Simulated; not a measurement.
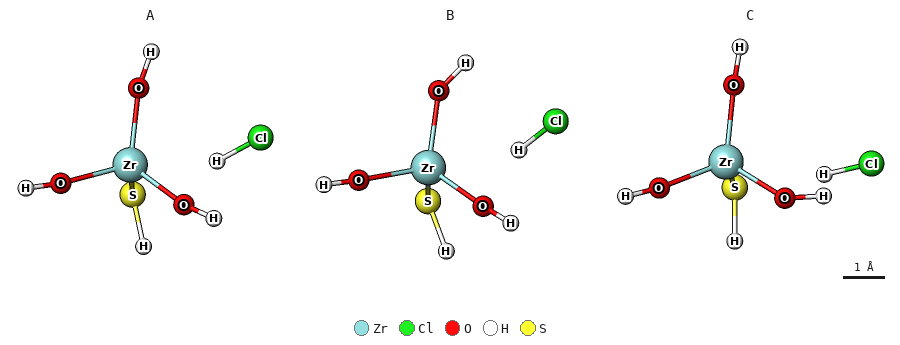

3 geometries from one relaxation of ZrH$_{5}$SO$_{3}$Cl, in shuffled order. Style: ball-and-stick. Shown from a free direction.

The run was meant to prepare an end point of a later path (reaction) calculation, from a guessed geometry; whether the relaxed structure still is that end point isn't judged here.

Method: RKS B3LYP-D4/def2-SVP. (no spin polarisation; force threshold 0.03 eV/Å; at most 50 steps)

Q: Put them in the order of the run, from the start to the converged end.

A: B, A, C. They are steps 0, 17, 45, at +0.080 eV, +0.016 eV relative to the last. The largest move after the best rigid fit is that of the Cl atom, 1.13 Å. By element the largest moves are Cl 1.13 Å, H 1.02 Å, S 0.38 Å, O 0.22 Å, Zr 0.15 Å. Near-neighbour distances that change, for instance: H–Zr 3.223 → 3.188 Å, Cl–H 1.339 → 1.324 Å, S–Zr 2.546 → 2.533 Å, O–Zr 1.922 → 1.934 Å. Bond angles that change, for instance: Zr–O–H 175.6° → 131.5°, Zr–O–H 143.8° → 173.0°, O–Zr–O 108.0° → 115.4°. Among other motions, groups turn about S–Zr by about 25°. After 39 accepted moves (45 points after the start) the energy has fallen by 0.080 eV. The largest force component goes from 0.82 to 0.018 eV/Å. The line search rejected the trial steps at points 4, 20, 23, 31, 34, 38 of the run, counted from 0. The forces were under the threshold at step 21 (counted from 0), but the run went on from there.

Limits of the set-up: the start holds two separate molecules, 2.6 Å apart at their closest, whose relative position is a soft coordinate.

Time and hardware: the B3LYP-D4/def2-SVP relaxation behind this (11 atoms in its input) took 1.9 min of wall time on 4 threads of Arm Neoverse V2, with a peak memory of 0.37 GiB. Command: `dft run input.yaml --threads 4 --pin off --max-ram 5120MiB --backend cpu --events-out ev --progress --plain --runs-dir out`. The host was shared, so the time is rough. The program was a development build.
